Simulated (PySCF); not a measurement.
## Run report: C₂F₄, frequency calculation

The run: frequency calculation of C₂F₄ (Tetrafluoroethylene), SMILES FC(F)=C(F)F. Method and program: B3LYP/pcSseg-1 displacements along normal modes, gas phase (PySCF 2.14.0).

The input sets isotopic masses.

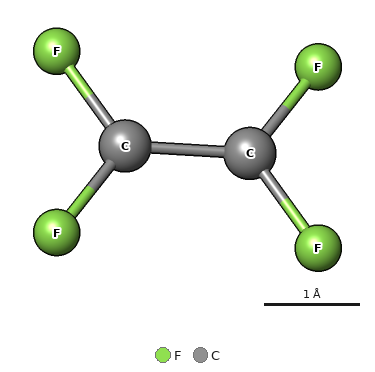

The structure (ball-and-stick view, seen at a tilt). Bond lengths as drawn: C–C 1.32 Å and C–F 1.32 Å.

Input file:
```
{"job": {"xc": "B3LYP", "basis": "pcSseg-1", "grid": 2, "temperatures": [100, 298.15], "kind": "vib", "mass_numbers": [19, 13, 19, 12, 19, 19]}, "charge": 0, "multiplicity": 1}
F     -1.481966     0.954347    -0.196151
C     -0.645048    -0.066952    -0.131380
F     -1.227833    -1.237997    -0.323246
C      0.649211     0.069604     0.102614
F      1.231996     1.240651     0.294480
F      1.486131    -0.951693     0.167385
```

The first line tells a small driver script what to run in PySCF; the rest is the geometry in Å.

Hardware: 1 CPU thread, shared host.

Launched with:
```bash
OMP_NUM_THREADS=1 python <driver script> task.json out
```

The program's output:
```
mode    cm-1    km/mol   phi_rrr   E(+)/cm-1  E(-)/cm-1
  1    198.43     0.05       0.0      35.78      35.78
  2    211.56     5.61      -0.0      38.26      38.26
  3    394.77     0.00       9.0      71.41      70.76
  4    412.70     4.49       0.0      74.48      74.48
  5    522.76     0.03      -0.4      94.30      94.33
  6    545.87     2.04       0.6      98.33      98.29
  7    551.17     0.00      -0.3      99.20      99.25
  8    793.01     0.01     -91.7     139.47     146.08
  9   1174.74   389.56      -9.6     211.13     211.84
 10   1298.11   228.70       0.3     234.04     234.05
 11   1336.99   194.94      -0.7     241.04     241.07
 12   1873.06     1.02    -360.1     324.71     350.62
```

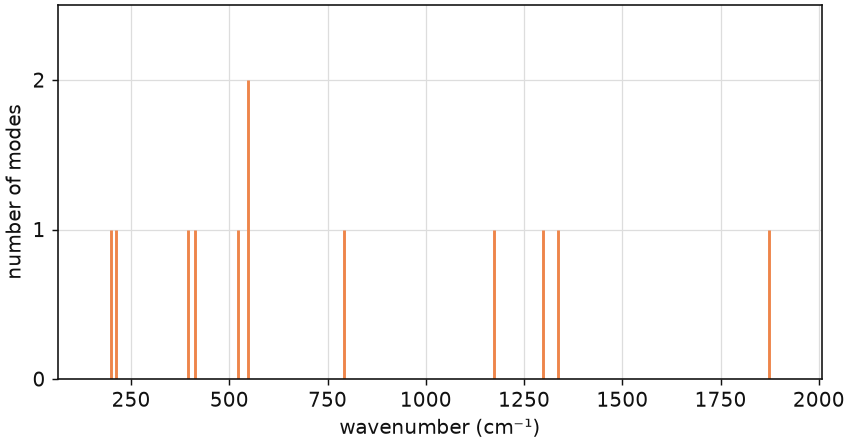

Harmonic vibrational wavenumbers from the force constants; neighbouring modes closer than 8 cm⁻¹ are counted in one stick. 12 modes from 198 to 1873 cm⁻¹, none imaginary.

Results in brief:

| quantity | value |
| --- | --- |
| outcome | converged |
| wavenumbers, lowest and highest | 198 and 1873 cm⁻¹ |
| wall time | 1.9 min |
| peak memory | 0.59 GiB |

Hardware used: one thread of Arm Neoverse V2. The machine was shared with other jobs.
